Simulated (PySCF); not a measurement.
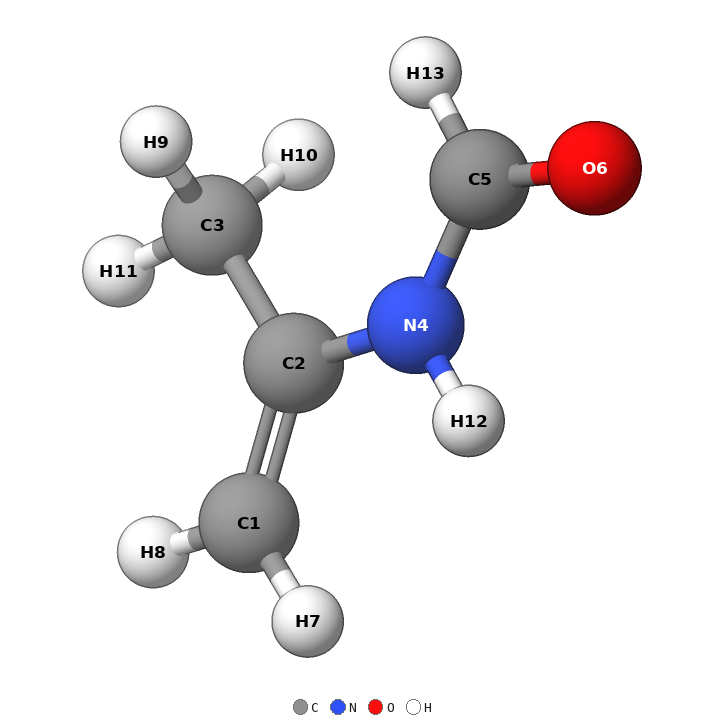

State: charge −1, doublet. The computed structure is the end point of a GFN2-xTB optimisation. No frequency run is at hand to confirm it as a minimum. Properties computed with UKS B3LYP, pcH-1 on C H N O, non-relativistic (PySCF 2.14.0).

Give the isotropic hyperfine couplings (Fermi-contact term alone) of C1, C2, C3, N4, C5, O6, H7, H8, H9, H10, H11, H12, H13.

| atom | isotope | a_iso (MHz) |
| --- | --- | --- |
| C1 | 13C | 18.5 |
| C2 | 13C | 16.4 |
| C3 | 13C | −10.7 |
| N4 | 14N | −10.5 |
| C5 | 13C | 28.6 |
| O6 | 17O | −20.8 |
| H7 | 1H | −20.7 |
| H8 | 1H | −21.4 |
| H9 | 1H | 15.4 |
| H10 | 1H | 15.4 |
| H11 | 1H | −0.1 |
| H12 | 1H | 4.9 |
| H13 | 1H | −30.8 |

Run time: the PySCF run behind this (13 atoms in its input) took 31 s (wall time) on one thread of AMD EPYC 7B13, with a peak memory of 0.85 GiB. The host was shared, so the time is rough.
